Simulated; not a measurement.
## Single-point calculation of KH$_{3}$

The run: single-point calculation of KH$_{3}$ (Fm-3m, 4 atoms in the cell). Method and program: DFT, PBE, plane waves, PAW.

The structure was made by swapping elements on the sites of another compound; it need not be a known phase.

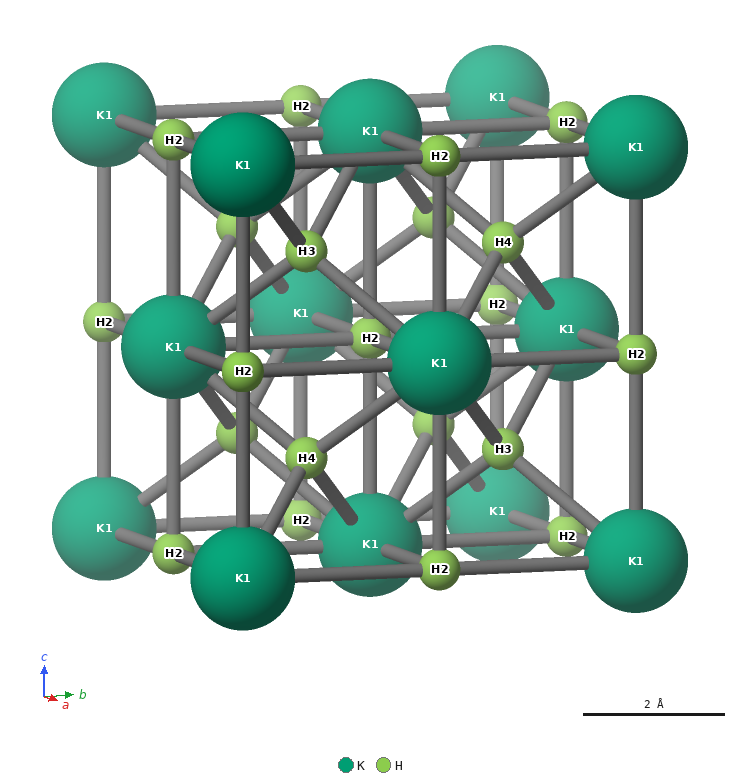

Fig. 1: The structure (ball-and-stick view of the cell 4 times as large as that of the calculation, set on its symmetry axes, seen slightly off an axis; atoms are numbered from 1 in the order of the input). An atom can appear more than once, as a periodic image.

## Input
```yaml
crystal:
  lattice:
    - [0.0, 2.9756958674, 2.9756958674]
    - [2.9756958674, 0.0, 2.9756958674]
    - [2.9756958674, 2.9756958674, 0.0]
  atoms:
    - { symbol: K, position: [0.0, 0.0, 0.0] }
    - { symbol: H, position: [0.5, 0.5, 0.5] }
    - { symbol: H, position: [0.25, 0.25, 0.25] }
    - { symbol: H, position: [0.75, 0.75, 0.75] }
basis:
  ecutwfc: 420
kpoints:
  mp_grid: { grid: [12, 12, 12] }
hamiltonian:
  xc: pbe
scf:
  max_iter: 60
output:
  forces: true
  eigenvalues: true
  stress: true
```

Run on 1 thread of Arm Neoverse V1, 24 GiB of memory available, shared host.

Launch command:
```bash
dft run input.yaml --threads 1 --pin off --max-ram 2560MiB --backend cpu --events-out ev --progress --plain --runs-dir out
```

## What the program printed
```
Error: YAML parse error: `scf.occupations.method` is required: fixed only where the cell keeps a band gap throughout the run, explicit beside scf.occupations.values (under evaluate: without them), else a smearing such as fermi_dirac (scf.occupations.width is optional; its entry in the input reference gives the default)
```

## Outcome

```json
{"quantity": "outcome", "value": "refused by the program"}
{"quantity": "space group (tolerance 0.01 Å)", "value": "Fm-3m (225)"}
```

## What went wrong

A setting was made wrong on purpose: no occupation method (`scf.occupations`). The program refused the input: “YAML parse error: `scf.occupations.method` is required: fixed only where the cell keeps a band gap throughout the run, explicit beside scf.occupations.values (under evaluate: without them), else a smearing such as fermi_dirac (scf.occupations.width is optional; its entry in the input reference gives the default)”

Timing: the run behind this (4 atoms in its input) lasted 0.02 s of wall time on one thread of Arm Neoverse V1. The machine was shared with other jobs. The program was a development build.
